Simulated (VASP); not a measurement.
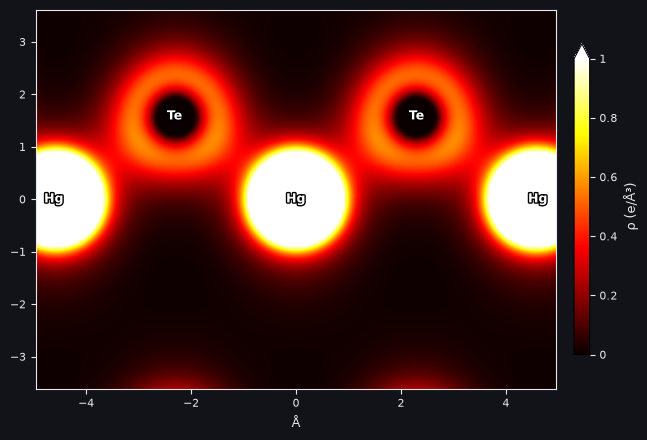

*HgTe. Valence pseudo-density on the (100) plane of the conventional cell.*

Space group Imm2; a generated structure, not necessarily the stable one; computed pressure about −2 GPa in this cell.

Method: VASP 6.6.1, VASP Kohn-Sham DFT of a periodic cell, LDA, VASP PAW LDA potentials, recommended.

Core electrons are frozen (PAW), and the valence fields are smoothed inside the atomic spheres.

```
CELL_PARAMETERS angstrom
0.00000 0.00000 4.48034
-4.61174 0.00000 0.00000
0.00000 -6.52198 0.00000
ATOMIC_POSITIONS crystal
Hg 0.00000 0.00000 0.00381
Hg 0.50000 0.50000 0.50381
Te 0.50000 0.00000 0.74619
Te 0.00000 0.50000 0.24619
```

### What does the map show?

The plane passes through Hg and Te nuclei.
Hg–Te (2.80 Å): ρ at the midpoint is about 0.37 e/Å³.
Between the atoms the lowest density in this plane is 0.008 e/Å³.

The VASP run behind this (4 atoms in its input) took 3.2 s (wall time) on one MPI rank of Intel Xeon 6975P-C (Granite Rapids). Command: `mpirun -np 1 vasp_std > vasp.out`. The host was shared with other jobs, which can slow a run.
